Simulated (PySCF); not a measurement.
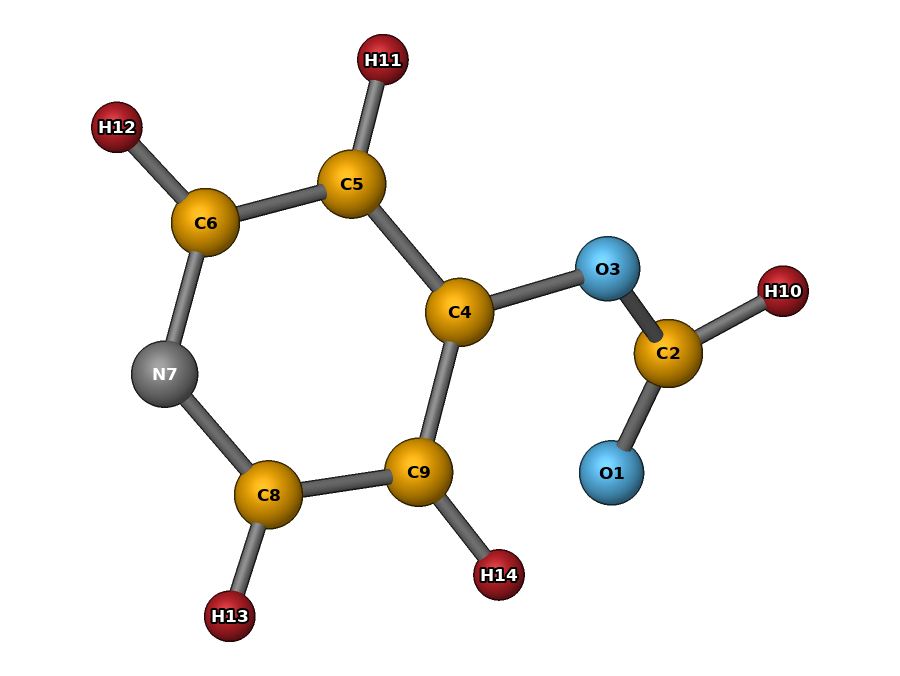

The questions are on isotropic NMR shieldings of the O atoms. Geometry: an image of a reaction path computed with GFN2-xTB, not a minimum. Method: GIAO PBE0/pcSseg-1 NMR shielding, non-relativistic, gas phase (PySCF 2.14.0).

List the isotropic NMR shieldings of the O atoms.

```csv
atom,σ (ppm)
O1,−110.4
O3,83.5
```

Time and hardware: the PBE0/pcSseg-1 NMR shielding run behind this (14 atoms in its input) took 20 s of wall time on one thread (processor not recorded).
